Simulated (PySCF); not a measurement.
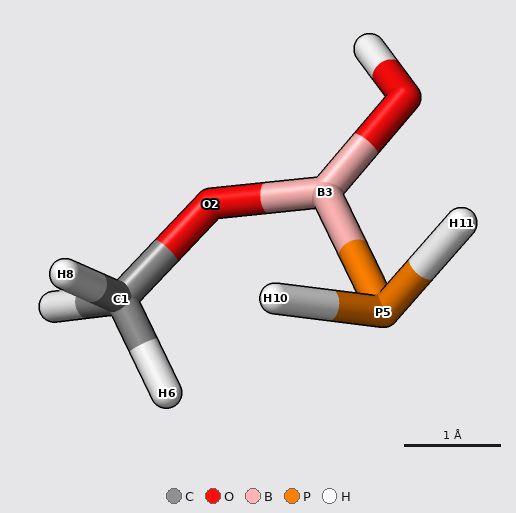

Fig. 1: The input geometry (stick view, seen at a tilt; atoms are numbered from 1 in the order of the input).

## Run report: CH6BO2P, NMR shielding calculation

The run: NMR shielding calculation of CH6BO2P, SMILES COB(O)P. Method and program: GIAO PBE0/def2-TZVP NMR shielding, non-relativistic, gas phase (PySCF 2.14.0).

The geometry comes from this level: PBE0-D3(BJ)/def2-SVP. Figures and captions count atoms from 1; the log counts them from 0 in places.

Output:
```
coarse grid: 9688 points
cycle   1  E = -558.0711808742  dE =  5.046e-01  |g| = 8.072e-01  |ddm| = 2.374e+00
cycle   2  E = -557.9309446495  dE =  1.402e-01  |g| = 1.202e+00  |ddm| = 1.147e+00
cycle   3  E = -558.1860274981  dE = -2.551e-01  |g| = 6.246e-02  |ddm| = 7.464e-01
cycle   4  E = -558.1867995938  dE = -7.721e-04  |g| = 2.448e-02  |ddm| = 7.211e-02
cycle   5  E = -558.1869435534  dE = -1.440e-04  |g| = 5.888e-03  |ddm| = 2.522e-02
cycle   6  E = -558.1869493630  dE = -5.810e-06  |g| = 2.418e-03  |ddm| = 4.745e-03
final grid: 88992 points
cycle   7  E = -558.1831864047  dE = -6.077e-05  |g| = 1.088e-02  |ddm| = 4.592e-02
cycle   8  E = -558.1831673191  dE =  1.909e-05  |g| = 1.520e-02  |ddm| = 1.213e-02
cycle   9  E = -558.1832063579  dE = -3.904e-05  |g| = 1.743e-03  |ddm| = 7.215e-03
cycle  10  E = -558.1832069371  dE = -5.792e-07  |g| = 3.065e-04  |ddm| = 1.295e-03
cycle  11  E = -558.1832069541  dE = -1.705e-08  |g| = 1.351e-04  |ddm| = 2.315e-04
cycle  12  E = -558.1832069572  dE = -3.116e-09  |g| = 3.365e-05  |ddm| = 9.050e-05
cycle  13  E = -558.1832069575  dE = -2.372e-10  |g| = 4.623e-06  |ddm| = 2.344e-05
```

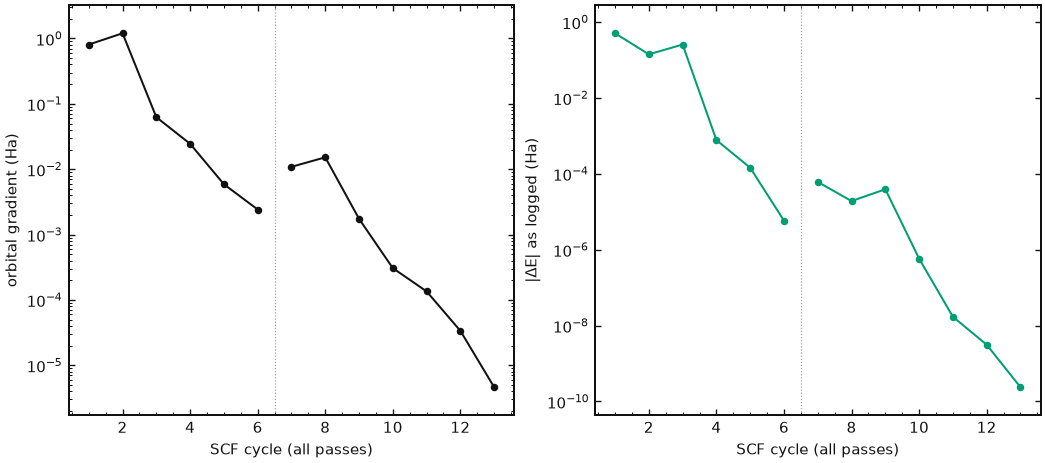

Fig. 2: Convergence of the self-consistent field: orbital gradient and size of the energy change against the SCF cycle. The dotted line marks the change from a coarse to the final integration grid. The first 6 cycles use a coarse grid, the final grid takes over at cycle 7, and the field converges after 13 cycles in all.

```
converged SCF energy = -558.1832069575

GIAO shielding tensors (ppm)
atom      isotropic    diamagn.    paramagn.     s11        s22        s33       span
  0 C      132.875     244.739    -111.863    105.958    109.335    183.333     77.376
  1 O      207.749     385.773    -178.024     27.390    287.803    308.054    280.664
  2 B       68.582     195.545    -126.963     47.983     69.363     88.400     40.417
  3 O      202.677     385.741    -183.064     96.335    252.794    258.902    162.567
  4 P      564.981     966.441    -401.461    503.458    581.942    609.543    106.085
  5 H       27.962      30.174      -2.212     24.005     27.450     32.430      8.424
  6 H       27.883      28.834      -0.951     23.937     26.150     33.563      9.626
  7 H       27.991      30.099      -2.108     24.782     25.872     33.319      8.537
  8 H       28.044      29.869      -1.825     22.590     24.105     37.438     14.848
  9 H       29.573      30.932      -1.360     24.581     28.332     35.804     11.223
 10 H       29.449      29.684      -0.235     24.685     27.161     36.501     11.815
```

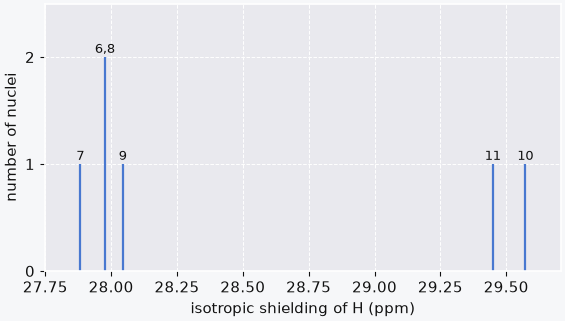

Fig. 3: Isotropic shieldings of the hydrogen nuclei in this fixed geometry, labelled by atom number; shielding grows to the right, so chemical shift grows to the left. The least shielded is H7 (27.9 ppm), the most shielded H10 (29.6 ppm).

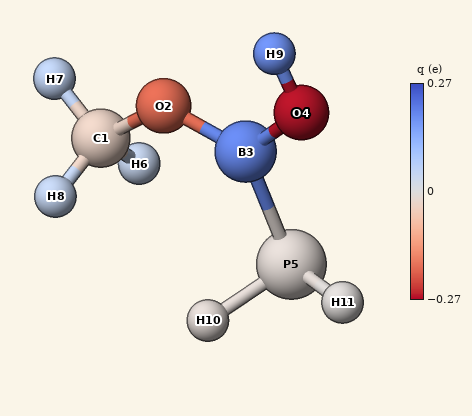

Fig. 4: Hirshfeld charges, as the colour of each atom (ball-and-stick view, seen at a tilt; atoms are numbered from 1 in the order of the input). By element: C −0.03, O −0.26 to −0.19, B +0.19, P −0.01 and H −0.01 to +0.18 e.

This output came from the following input.

Input:
```
{"job": {"kind": "nmr", "xc": "PBE0", "basis": "def2-TZVP", "pop": true}, "charge": 0, "multiplicity": 1}
C      1.540940     0.079236     0.652192
O      0.502985     0.914421     0.215373
B     -0.720548     0.459210    -0.164172
O     -1.652379     1.366162    -0.547924
P     -1.238648    -1.410619    -0.051415
H      1.176406    -0.709507     1.333135
H      2.275641     0.691431     1.194296
H      2.051845    -0.401538    -0.199058
H     -1.306748     2.265564    -0.481891
H     -0.170428    -1.915272    -0.852987
H     -2.186183    -1.360532    -1.112351
```

The first line tells a small driver script what to run in PySCF; the rest is the geometry in Å.

Launch command:
```bash
OMP_NUM_THREADS=1 python <driver script> task.json out
```

Key numbers:

```csv
quantity,value
outcome,converged
total energy,−558.183207 hartree
HOMO,−7.31 eV
LUMO,0.47 eV
dipole moment,2.02 D
"isotropic shielding, C",132.9 ppm
"isotropic shielding, O",202.7 to 207.7 ppm
"isotropic shielding, B",68.6 ppm
"isotropic shielding, P",565.0 ppm
"isotropic shielding, H",27.9 to 29.6 ppm
hardware,"1 CPU thread, shared host"
wall time,17 s
peak memory,0.93 GiB
```

Hardware used: one thread of Arm Neoverse V2. The machine was shared with other jobs.
